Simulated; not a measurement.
# Pair distributions of 55ZnO–45P₂O₅ (mol %) glass

A 55ZnO–45P₂O₅ (mol %) glass at 3.43 g/cm³. The cell comes from a melt at 4000 K, run with the pair potential of Pedone and co-workers (2006) and cooled to 300 K at 500 K/ps. After that cell and atoms were relaxed with PBEsol, which took the density from 3.07 to 3.43 g/cm³. g(r) compares the number of pairs at each distance with that of a uniform spread of atoms, here smoothed by 0.09 Å.

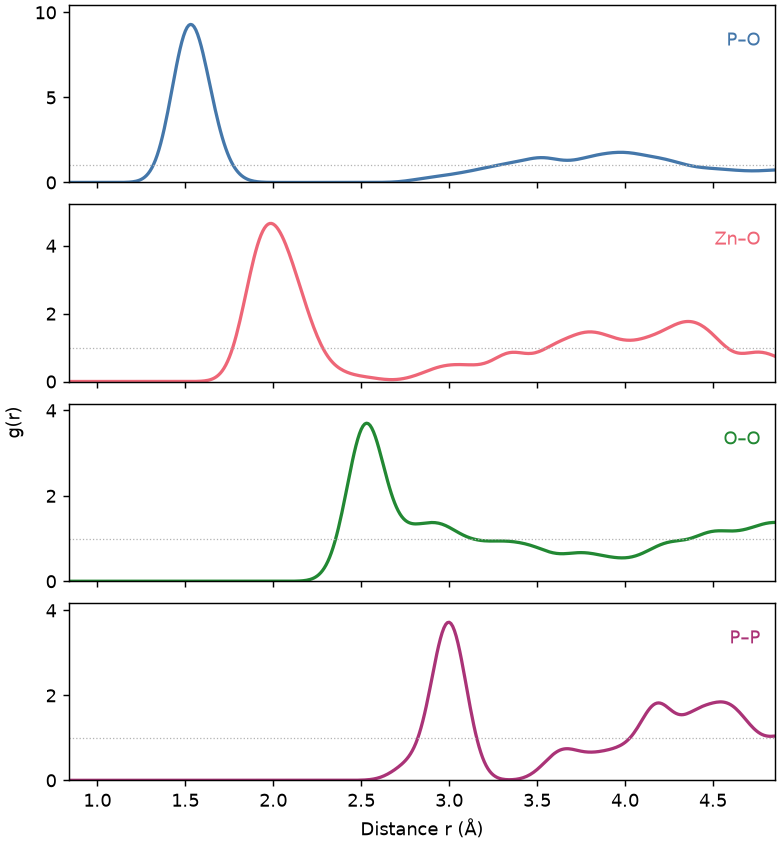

**Which pair of atoms stands closest, and where is its first peak?** P–O, at 1.53 Å.

**How many O neighbours has a P atom, and does the number depend on a cutoff?** The P–O bonds average 1.55 Å, with a spread of 0.06 Å, and no P–O pair lies between 1.72 and 2.83 Å, so neighbours can be counted without a choice of cutoff: every P atom has four.

Values given without a source come from calculations.

Cost of the run (cell relaxation, PBEsol, Zn11P18O56, 85 atoms, k-mesh 1×1×1, cutoff 420 eV): 7 min of wall time on 4 threads of Arm Neoverse V2, shared host.
